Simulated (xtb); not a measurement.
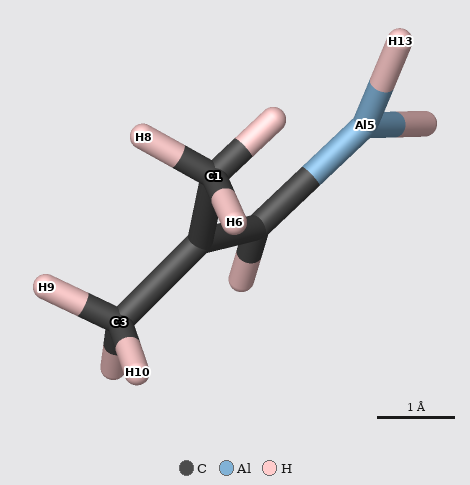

**Figure 1.** The input geometry (stick view, seen at a tilt; atoms are numbered from 1 in the order of the input). Sticks mark near contacts.

# Frequency calculation, with input and output: C₄H₉Al (part 1 of 2)

- system: C₄H₉Al
- method: GFN2-xTB (xtb 6.7.1 later snapshot)

The geometry was optimised with GFN2-xTB.

### Output
```
* xtb version 6.7.1
   ID    Z sym.   atoms
    1    6 C      1-4
    2   13 Al     5
    3    1 H      6-14

           -------------------------------------------------
          |                Calculation Setup                |
           -------------------------------------------------

          program call               : xtb mol.xyz --input input.inp --hess --chrg 0 --gfn 2
          coordinate file            : mol.xyz
          omp threads                :                     1

           -------------------------------------------------
          |                 G F N 2 - x T B                 |
           -------------------------------------------------

      * Hamiltonian:
        H0-scaling (s, p, d)           1.850000    2.230000    2.230000
        zeta-weighting                 0.500000
      * Dispersion:
        s8                             2.700000
        a1                             0.520000
        a2                             5.000000
        s9                             5.000000
      * Repulsion:
        kExp                           1.500000    1.000000
        rExp                           1.000000
      * Coulomb:
        alpha                          2.000000
        third order                    shell-resolved
        anisotropic                    true
        a3                             3.000000
        a5                             4.000000
        cn-shift                       1.200000
        cn-exp                         4.000000
        max-rad                        5.000000

          ...................................................
          :                      SETUP                      :
          :.................................................:
          :  # basis functions                  35          :
          :  # atomic orbitals                  34          :
          :  # shells                           20          :
          :  # electrons                        28          :
          :  max. iterations                   250          :
          :  Hamiltonian                  GFN2-xTB          :
          :  restarted?                      false          :
          :  GBSA solvation                  false          :
          :  PC potential                    false          :
          :  electronic temp.          300.0000000     K    :
          :  accuracy                    1.0000000          :
          :  -> integral cutoff          0.2500000E+02      :
          :  -> integral neglect         0.1000000E-07      :
          :  -> SCF convergence          0.1000000E-05 Eh   :
          :  -> wf. convergence          0.1000000E-03 e    :
          :  Broyden damping             0.4000000          :
          :  net charge                          0          :
          :  unpaired electrons                  0          :
          ...................................................

 iter      E             dE          RMSdq      gap      omega  full diag
   1    -14.2865214 -0.142865E+02  0.157E+01    3.47       0.0  T
   2    -14.3536987 -0.671773E-01  0.832E+00    3.69       1.0  T
   3    -14.2957721  0.579266E-01  0.686E+00    4.25       1.0  T
   4    -14.3944374 -0.986653E-01  0.108E+00    3.80       1.0  T
   5    -14.4003563 -0.591891E-02  0.678E-01    4.08       1.0  T
   6    -14.4029117 -0.255537E-02  0.283E-01    3.99       1.0  T
   7    -14.4030375 -0.125837E-03  0.101E-01    4.01       1.0  T
   8    -14.4030713 -0.337492E-04  0.426E-02    4.01       1.0  T
   9    -14.4030715 -0.186435E-06  0.195E-02    4.01       1.4  T
  10    -14.4030723 -0.852704E-06  0.469E-03    4.01       5.7  T
  11    -14.4030724 -0.289880E-07  0.166E-03    4.01      16.1  T
  12    -14.4030724 -0.463245E-08  0.799E-04    4.01      33.5  T
  13    -14.4030724 -0.830388E-09  0.126E-04    4.01     212.8  T

   *** convergence criteria satisfied after 13 iterations ***

         #    Occupation            Energy/Eh            Energy/eV
      -------------------------------------------------------------
         1        2.0000           -0.6271902             -17.0667
       ...           ...                  ...                  ...
         8        2.0000           -0.4740697             -12.9001
         9        2.0000           -0.4684545             -12.7473
        10        2.0000           -0.4491844             -12.2229
        11        2.0000           -0.4372589             -11.8984
        12        2.0000           -0.3987334             -10.8501
        13        2.0000           -0.3894639             -10.5979
        14        2.0000           -0.3758246             -10.2267 (HOMO)
        15                         -0.2286051              -6.2207 (LUMO)
        16                         -0.1983442              -5.3972
        17                         -0.1797870              -4.8923
        18                         -0.1607756              -4.3749
        19                         -0.1198237              -3.2606
       ...                                ...                  ...
        34                          1.1518810              31.3443
      -------------------------------------------------------------
                  HL-Gap            0.1472195 Eh            4.0060 eV
             Fermi-level           -0.3022149 Eh           -8.2237 eV

 SCC (total)                   0 d,  0 h,  0 min,  0.005 sec
 SCC setup                      ...        0 min,  0.000 sec (  1.089%)
 Dispersion                     ...        0 min,  0.000 sec (  1.049%)
 classical contributions        ...        0 min,  0.000 sec (  0.445%)
 integral evaluation            ...        0 min,  0.001 sec ( 11.849%)
 iterations                     ...        0 min,  0.003 sec ( 59.464%)
 molecular gradient             ...        0 min,  0.001 sec ( 24.985%)
 printout                       ...        0 min,  0.000 sec (  0.913%)

         :::::::::::::::::::::::::::::::::::::::::::::::::::::
         ::                     SUMMARY                     ::
         :::::::::::::::::::::::::::::::::::::::::::::::::::::
         :: total energy             -14.183622787711 Eh    ::
         :: gradient norm              0.000034158593 Eh/a0 ::
         :: HOMO-LUMO gap              4.006047043813 eV    ::
         ::.................................................::
         :: SCC energy               -14.403063738432 Eh    ::
         :: -> isotropic ES            0.028345974690 Eh    ::
         :: -> anisotropic ES          0.006104649706 Eh    ::
         :: -> anisotropic XC         -0.000468473467 Eh    ::
         :: -> dispersion             -0.007907784682 Eh    ::
         :: repulsion energy           0.219440950721 Eh    ::
         :: add. restraining           0.000000000000 Eh    ::
         :: total charge               0.000000000000 e     ::
         :::::::::::::::::::::::::::::::::::::::::::::::::::::

           -------------------------------------------------
          |                Numerical Hessian                |
           -------------------------------------------------
step length          :   0.00500
SCC accuracy         :   3.00000
Hessian scale factor :   1.00000
frozen atoms in %    :   0.00000    0
RMS gradient         :   0.00003
estimated CPU  time      0.00 min

writing file <hessian>, containing the non-mass-weighted Hessian matrix in atomic units (Eₕ/Bohr²).

 projected vibrational frequencies (cm⁻¹)
eigval :       -0.00    -0.00    -0.00     0.00     0.00     0.00
eigval :       53.54   104.15   126.56   145.02   179.87   346.48
eigval :      387.56   432.87   472.12   628.44   655.03   795.52
eigval :      820.50   879.60   967.24   983.30  1062.07  1067.47
eigval :     1123.65  1285.52  1389.29  1401.05  1449.61  1466.54
eigval :     1478.69  1480.54  1638.00  1736.42  1760.99  2866.05
eigval :     2983.25  2993.09  2996.57  3005.51  3013.37  3040.80
           -------------------------------------------------
          |                Property Printout                |
           -------------------------------------------------

    * Orbital Energies and Occupations

         #    Occupation            Energy/Eh            Energy/eV
      -------------------------------------------------------------
         1        2.0000           -0.6271903             -17.0667
         2        2.0000           -0.5952215             -16.1968
         3        2.0000           -0.5841988             -15.8969
         4        2.0000           -0.5300182             -14.4225
         5        2.0000           -0.5017031             -13.6520
         6        2.0000           -0.5015450             -13.6477
         7        2.0000           -0.4913309             -13.3698
         8        2.0000           -0.4740691             -12.9001
         9        2.0000           -0.4684549             -12.7473
        10        2.0000           -0.4491845             -12.2229
        11        2.0000           -0.4372587             -11.8984
        12        2.0000           -0.3987326             -10.8501
        13        2.0000           -0.3894634             -10.5978
        14        2.0000           -0.3758238             -10.2267 (HOMO)
        15                         -0.2286048              -6.2207 (LUMO)
        16                         -0.1983428              -5.3972
        17                         -0.1797859              -4.8922
        18                         -0.1607744              -4.3749
        19                         -0.1198229              -3.2605
        20                         -0.1187077              -3.2302
        21                         -0.0182289              -0.4960
        22                          0.1041241               2.8334
        23                          0.1334058               3.6302
        24                          0.1639792               4.4621
        25                          0.1951903               5.3114
       ...                                ...                  ...
        34                          1.1518820              31.3443
      -------------------------------------------------------------
                  HL-Gap            0.1472190 Eh            4.0060 eV
             Fermi-level           -0.3022143 Eh           -8.2237 eV

     #   Z          covCN         q      C6AA      α(0)
     1   6          3.759    -0.120    22.849     6.815
     2   6          2.952     0.039    27.136     8.544
     3   6          3.756    -0.110    22.654     6.786
     4   6          2.752    -0.174    32.520     9.338
     5  13          2.617     0.346    94.562    19.869
     6   1          0.925     0.051     2.305     2.374
     7   1          0.924     0.071     2.072     2.251
     8   1          0.925     0.052     2.298     2.371
     9   1          0.924     0.045     2.379     2.412
    10   1          0.924     0.045     2.380     2.413
    11   1          0.925     0.041     2.437     2.441
    12   1          0.924     0.050     2.318     2.381
    13   1          0.879    -0.173     9.038     4.706
    14   1          0.880    -0.163     8.393     4.535

 Mol. C6AA /au·bohr⁶  :       2144.471704
 Mol. C8AA /au·bohr⁸  :      67343.887637
 Mol. α(0) /au        :         77.235787

Wiberg/Mayer (AO) data.
largest (>0.10) Wiberg bond orders for each atom

 ---------------------------------------------------------------------------
     #   Z sym  total        # sym  WBO       # sym  WBO       # sym  WBO
 ---------------------------------------------------------------------------
     1   6      3.997 --     2      1.025     6      0.969     8      0.969
                             7      0.946
     2   6      3.984 --     4      1.799     1      1.025     3      1.021
                             5      0.126
     3   6      3.995 --     2      1.021    11      0.985    10      0.969
                             9      0.969
     4   6      3.925 --     2      1.799     5      1.044    12      0.905
     5  13      3.139 --     4      1.044    14      0.892    13      0.890
                             2      0.126
     6   1      0.997 --     1      0.969
     7   1      0.995 --     1      0.946
     8   1      0.997 --     1      0.969
     9   1      0.998 --     3      0.969
    10   1      0.998 --     3      0.969
    11   1      0.998 --     3      0.985
    12   1      0.997 --     4      0.905
    13   1      0.970 --     5      0.890
    14   1      0.972 --     5      0.892
 ---------------------------------------------------------------------------
```

Time and hardware: the xtb run behind this (14 atoms in its input) took 0.29 s (wall time) on one thread of Arm Neoverse V2. The command was `xtb mol.xyz --input input.inp --hess --chrg 0 --gfn 2 > run.log 2> xtb.err`. The host was shared, so the time is rough.
